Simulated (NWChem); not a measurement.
Run report: CoH2S2, energy and gradient calculation (part 1 of 3)

- system: CoH2S2 (Co(SH)2), multiplicity 4, SMILES [SH][Co][SH]
- method: HF/3-21G, UHF (NWChem 7.3.0)

The run did not end well. The geometry comes from this level: GFN2-xTB.

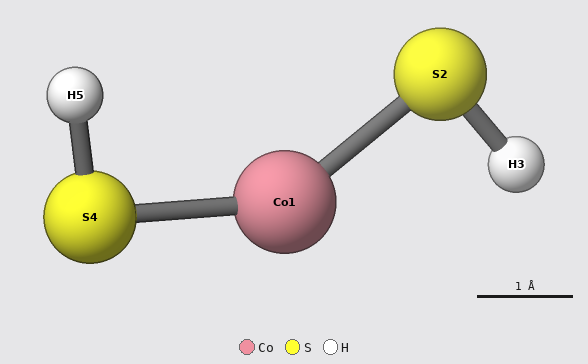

**Figure 1.** The structure (ball-and-stick view, seen at a tilt; atoms are numbered from 1 in the order of the input). Sticks mark near contacts.

What the run reported

| quantity | value |
| --- | --- |
| outcome | not converged |
| basis functions | 57 |
| hardware | 1 thread of AMD EPYC (Zen 5), 16 GiB of memory available, shared host |
| wall time | 26 s |
| peak memory | 0.098 GiB |

The run did not converge. Its last values are not results. Notes on the run: scf_gradient: scf energy failed.

The input
```
start coh2s2
memory 2200 mb
geometry noautosym nocenter noautoz
   Co    0.518630    0.147050   -0.135070
   S    -0.159970   -0.034580    1.871040
   H     1.009430    0.384020    2.359910
   S    -0.055710   -0.067220   -2.171770
   H    -1.312370   -0.429270   -1.924120
end
basis spherical bse
   Co library 3-21G
   S library 3-21G
   H library 3-21G
end
scf
   quartet
   uhf
   thresh 1e-08
   maxiter 80
   print medium
end
task scf gradient
```

Launched with:
```bash
nwchem coh2s2.nw > coh2s2.out
```

Output
```
Northwest Computational Chemistry Package (NWChem) 7.3.0
             --------------------------------------------------------

           Job information
           ---------------

    nwchem branch   = 7.3.0
    use scalapack   = T
    input           = coh2s2.nw
    prefix          = coh2s2.
    data base       = ./coh2s2.db
    status          = startup
    nproc           =        1

           Memory information
           ------------------

    heap     =     72089596 doubles =      550.0 Mbytes
    stack    =     72089601 doubles =      550.0 Mbytes
    global   =    144179200 doubles =     1100.0 Mbytes (distinct from heap & stack)
    total    =    288358397 doubles =     2200.0 Mbytes
    verify   = yes
    hardfail = no

           Directory information
           ---------------------

  0 permanent = .
  0 scratch   = .

                                NWChem Input Module
                                -------------------

 Scaling coordinates for geometry "geometry" by  1.889725989
 (inverse scale =  0.529177249)

                             Geometry "geometry" -> ""
                             -------------------------

 Output coordinates in angstroms (scale by  1.889725989 to convert to a.u.)

  No.       Tag          Charge          X              Y              Z
 ---- ---------------- ---------- -------------- -------------- --------------
    1 Co                  27.0000     0.51863000     0.14705000    -0.13507000
    2 S                   16.0000    -0.15997000    -0.03458000     1.87104000
    3 H                    1.0000     1.00943000     0.38402000     2.35991000
    4 S                   16.0000    -0.05571000    -0.06722000    -2.17177000
    5 H                    1.0000    -1.31237000    -0.42927000    -1.92412000

      Atomic Mass
      -----------

      Co                58.933200
      S                 31.972070
      H                  1.007825

 Effective nuclear repulsion energy (a.u.)     276.3127944844

            Nuclear Dipole moment (a.u.)
            ----------------------------
        X                 Y               Z
 ---------------- ---------------- ----------------
    19.3681607049     4.3393777876   -15.1608558667

            XYZ format geometry
            -------------------
     5
 geometry
 Co                    0.51863000     0.14705000    -0.13507000
 S                    -0.15997000    -0.03458000     1.87104000
 H                     1.00943000     0.38402000     2.35991000
 S                    -0.05571000    -0.06722000    -2.17177000
 H                    -1.31237000    -0.42927000    -1.92412000

 ==============================================================================
                                internuclear distances
 ------------------------------------------------------------------------------
       center one      |      center two      | atomic units |  angstroms
 ------------------------------------------------------------------------------
    2 S                |   1 Co               |     4.01671  |     2.12555
    3 H                |   2 S                |     2.52242  |     1.33481
    4 S                |   1 Co               |     4.01936  |     2.12695
    5 H                |   4 S                |     2.51526  |     1.33102
 ------------------------------------------------------------------------------
                         number of included internuclear distances:          4
 ==============================================================================

 ==============================================================================
                                 internuclear angles
 ------------------------------------------------------------------------------
        center 1       |       center 2       |       center 3       |  degrees
 ------------------------------------------------------------------------------
    2 S                |   1 Co               |   4 S                |   143.99
    1 Co               |   2 S                |   3 H                |    92.25
    1 Co               |   4 S                |   5 H                |    95.98
 ------------------------------------------------------------------------------
                            number of included internuclear angles:          3
 ==============================================================================

                      Basis "ao basis" -> "" (spherical)
                      -----
  [basis functions not shown]

 Summary of "ao basis" -> "" (spherical)
 ------------------------------------------------------------------------------
       Tag                 Description            Shells   Functions and Types
 ---------------- ------------------------------  ------  ---------------------
 Co                          3-21G                  11       27   5s4p2d
 S                           3-21G                   7       13   4s3p
 H                           3-21G                   2        2   2s

                                 NWChem SCF Module
                                 -----------------

  ao basis        = "ao basis"
  functions       =    57
  atoms           =     5
  alpha electrons =    32
  beta  electrons =    29
  charge          =   0.00
  wavefunction    = UHF
  input vectors   = atomic
  output vectors  = ./coh2s2.movecs
  use symmetry    = F
  symmetry adapt  = F

 Summary of "ao basis" -> "ao basis" (spherical)
 ------------------------------------------------------------------------------
       Tag                 Description            Shells   Functions and Types
 ---------------- ------------------------------  ------  ---------------------
 Co                          3-21G                  11       27   5s4p2d
 S                           3-21G                   7       13   4s3p
 H                           3-21G                   2        2   2s

 Forming initial guess at       0.0s

      Superposition of Atomic Density Guess
      -------------------------------------

 Sum of atomic energies:       -2166.55379130

      Non-variational initial energy
      ------------------------------

 Total energy =   -2166.361132
 1-e energy   =   -3554.330479
 2-e energy   =    1111.656552
 HOMO         =      -0.255675
 LUMO         =      -0.245002

 Starting SCF solution at       0.1s

 ----------------------------------------------
         Quadratically convergent UHF

 Convergence threshold     :          1.000E-08
 Maximum no. of iterations :           80
 Integral*density screening:          1.000E-10
 ----------------------------------------------

              iter       energy          gnorm     gmax       time
             ----- ------------------- --------- --------- --------
                 1    -2166.7039059915  7.25D-01  3.49D-01      0.2
                 2    -2166.8780633328  7.01D-01  2.22D-01      0.3
                 3    -2166.9345187336  1.82D-01  6.62D-02      0.5
                 4    -2166.9413186700  1.61D-02  4.23D-03      0.9
                 5    -2166.9414569142  2.12D-04  5.43D-05      1.7
  ga_iter_lsolve: convergence stagnant ... aborting solve

 Disabled NR: increased maxiter to  90

                 6    -2166.9414569384  2.32D-04  4.73D-05      2.6
                 7    -2166.9414569588  1.79D-04  4.49D-05      2.8
                 8    -2166.9414569837  2.46D-04  6.24D-05      3.0
                 9    -2166.9414570040  2.38D-04  7.53D-05      3.2
                10    -2166.9414570175  1.72D-04  4.44D-05      3.4
                11    -2166.9414570313  1.64D-04  4.25D-05      3.7
                12    -2166.9414570565  2.50D-04  6.96D-05      3.9
                13    -2166.9414571157  4.27D-04  9.19D-05      4.1
                14    -2166.9414571914  3.54D-04  5.93D-05      4.3
                15    -2166.9414572279  1.49D-04  3.43D-05      4.5
                16    -2166.9414572355  1.23D-04  2.95D-05      4.7
                17    -2166.9414572432  1.18D-04  2.09D-05      4.9
                18    -2166.9414572477  7.58D-05  1.70D-05      5.1
                19    -2166.9414572493  3.68D-05  1.23D-05      5.3
                20    -2166.9414572500  3.46D-05  1.20D-05      5.6
                21    -2166.9414572508  5.44D-05  1.25D-05      5.8
                22    -2166.9414572531  1.18D-04  2.98D-05      6.2
                23    -2166.9414572653  1.99D-04  4.72D-05      6.5
                24    -2166.9414572756  1.45D-04  4.29D-05      6.7
                25    -2166.9414572810  1.21D-04  3.87D-05      6.9
                26    -2166.9414572880  1.22D-04  3.01D-05      7.1
                27    -2166.9414572945  9.59D-05  1.95D-05      7.4
                28    -2166.9414572979  6.14D-05  1.22D-05      7.6
                29    -2166.9414572990  3.79D-05  1.31D-05      7.8
                30    -2166.9414572995  3.07D-05  1.32D-05      8.0
                31    -2166.9414573005  6.11D-05  1.30D-05      8.5
                32    -2166.9414573022  5.97D-05  1.08D-05      8.7
                33    -2166.9414573033  4.15D-05  8.55D-06      9.0
                34    -2166.9414573037  2.07D-05  5.03D-06      9.2
                35    -2166.9414573038  1.17D-05  2.62D-06      9.4
                36    -2166.9414573039  1.77D-05  3.84D-06      9.8
                37    -2166.9414573040  1.08D-05  3.41D-06     10.0
                38    -2166.9414573040  8.13D-06  1.81D-06     10.2
                39    -2166.9414573040  2.16D-06  6.06D-07     10.4
                40    -2166.9414573040  1.41D-06  3.19D-07     10.6
                41    -2166.9414573040  1.28D-06  2.73D-07     10.9
                42    -2166.9414573040  1.84D-06  3.79D-07     11.3
                43    -2166.9414573040  2.32D-06  4.05D-07     11.7
                44    -2166.9414573040  2.14D-06  4.28D-07     12.0
                45    -2166.9414573040  1.57D-06  2.68D-07     12.2
                46    -2166.9414573040  1.40D-06  2.89D-07     12.5
                47    -2166.9414573040  1.39D-06  2.95D-07     12.8
                48    -2166.9414573040  1.62D-06  5.37D-07     13.1
                49    -2166.9414573040  1.31D-06  3.37D-07     13.3
                50    -2166.9414573040  7.11D-07  1.92D-07     13.5
                51    -2166.9414573040  1.12D-06  1.84D-07     13.9
                52    -2166.9414573040  1.37D-06  3.46D-07     14.4
                53    -2166.9414573040  1.46D-06  2.34D-07     14.7
                54    -2166.9414573040  1.46D-06  3.33D-07     15.0
                55    -2166.9414573040  5.56D-07  1.30D-07     15.2
                56    -2166.9414573040  3.43D-07  9.32D-08     15.4
                57    -2166.9414573040  2.23D-07  5.77D-08     15.6
                58    -2166.9414573040  1.27D-07  2.21D-08     15.9
                59    -2166.9414573040  1.51D-07  2.93D-08     16.2
                60    -2166.9414573040  9.35D-08  2.62D-08     16.4
                61    -2166.9414573040  9.34D-08  2.27D-08     16.6
                62    -2166.9414573040  5.06D-08  1.08D-08     16.8
                63    -2166.9414573040  5.10D-08  1.02D-08     17.1
                64    -2166.9414573040  5.91D-08  1.00D-08     17.5
                65    -2166.9414573040  7.72D-08  1.38D-08     17.8
                66    -2166.9414573040  5.82D-08  1.25D-08     18.1
                67    -2166.9414573040  3.99D-08  9.34D-09     18.3
                68    -2166.9414573040  4.18D-08  9.39D-09     18.5
                69    -2166.9414573040  4.62D-08  9.41D-09     18.8
                70    -2166.9414573040  5.52D-08  9.84D-09     19.3
                71    -2166.9414573040  3.03D-08  7.57D-09     19.5
                72    -2166.9414573040  3.52D-08  7.46D-09     19.7
                73    -2166.9414573040  4.62D-08  7.85D-09     20.1
                74    -2166.9414573040  1.03D-07  1.84D-08     20.6
                75    -2166.9414573040  1.16D-07  3.26D-08     21.0
                76    -2166.9414573040  7.47D-08  1.98D-08     21.2
                77    -2166.9414573040  5.33D-08  9.99D-09     21.4
                78    -2166.9414573040  4.41D-08  7.47D-09     21.7
                79    -2166.9414573040  4.46D-08  7.90D-09     22.0
                80    -2166.9414573040  3.38D-08  6.25D-09     22.2
                81    -2166.9414573040  2.24D-08  5.75D-09     22.4
                82    -2166.9414573040  1.99D-08  5.85D-09     22.7
                83    -2166.9414573040  2.59D-08  5.95D-09     23.0
                84    -2166.9414573040  3.22D-08  7.40D-09     23.4
                85    -2166.9414573040  4.19D-08  8.42D-09     23.8
                86    -2166.9414573040  3.43D-08  6.96D-09     24.1
                87    -2166.9414573040  3.34D-08  6.87D-09     24.4
                88    -2166.9414573040  4.19D-08  8.78D-09     24.7
                89    -2166.9414573040  3.24D-08  7.01D-09     25.0
                90    -2166.9414573040  2.65D-08  4.83D-09     25.2

      Calculation failed to converge
      ------------------------------

       Final UHF  results
       ------------------
```
